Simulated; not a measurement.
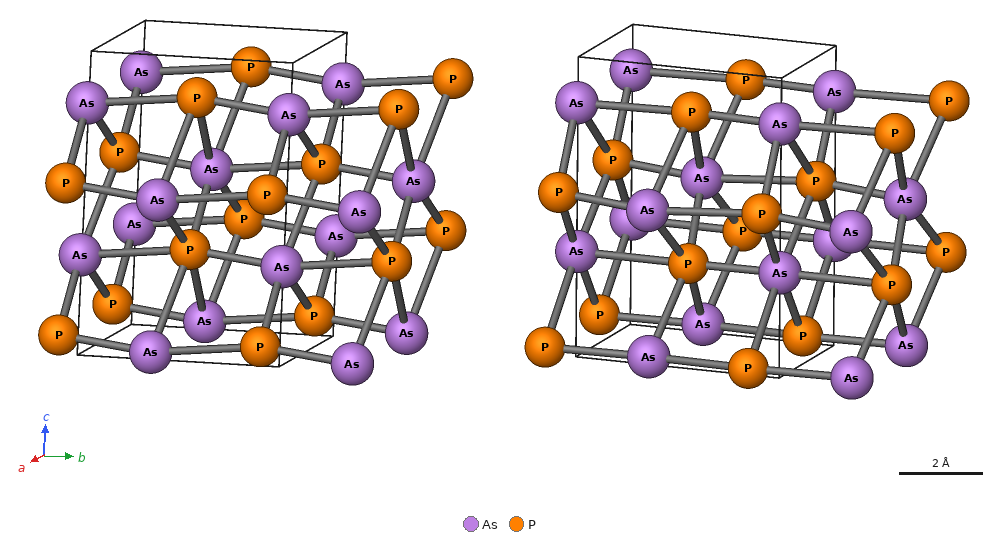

Two geometries of a crystal of AsP (built on the CdTe-36 type type), drawn at one scale. One is the start of a relaxation, the other its converged end. Style: ball-and-stick. Shown: the cell of the calculation, reduced to other axes, repeated 2 × 2 × 1 with one cell outlined, slightly off an axis. Lengths and directions refer to the drawn axes.

These are results of DFT, PBEsol, plane waves, PAW, not measurements. Set-up: plane-wave cutoff 420 eV; k-point mesh 6 × 2 × 4; occupations fermi dirac; smearing width 0.05 eV; no spin polarisation; cell and atoms relaxed; force threshold 0.01 eV/Å; at most 120 steps.

### Which geometry has the lower energy?

The left one is the relaxed one. Case: shaken. A P atom moves most relative to the cell: 0.36 Å roughly along [−3 1 1]. By element the largest moves are P 0.36 Å, As 0.19 Å. The drawn cell changes as follows: a 3.656 → 3.643 Å (−0.3 %), b 5.310 → 5.274 Å (−0.7 %), c 7.476 → 7.628 Å (+2.0 %), α 90.8° → 85.8°, β 91.3° → 90.0°, γ 90.1° → 89.9°; the volume changes by +0.8 %. Near-neighbour distances that change, for instance: As–P 2.905 → 2.432 Å, As–P 2.445 → 2.877 Å, As–P 2.479 → 2.877 Å, As–P 2.720 → 2.432 Å. Bond angles that change, for instance: P–As–P 88.6° → 97.0°, As–P–As 88.6° → 97.0°, P–As–P 104.4° → 96.9°. Within 0.06 Å the space group is P1 at the start and R3m at the end; at a tighter tolerance small leftover displacements or strains of the cell lower it. After 8 accepted moves (11 points after the start) the energy has fallen by 110 meV per atom. Largest force component: 1 eV/Å at the start, 0.0041 eV/Å at the end. Pressure: −1.14 GPa at the start and 0.01 GPa at the end. The line search rejected the trial step at point 4 of the run. At 2 points the geometry stayed and the basis and grid were re-selected for the new cell (energy shift of 0.2 meV per atom at most each time). Cost: 110 s on 2 threads of Intel(R) Xeon(R) Platinum 8259CL CPU @ 2.50GHz (Skylake/Cascade Lake), with other jobs on the host, peak memory 0.52 GiB.
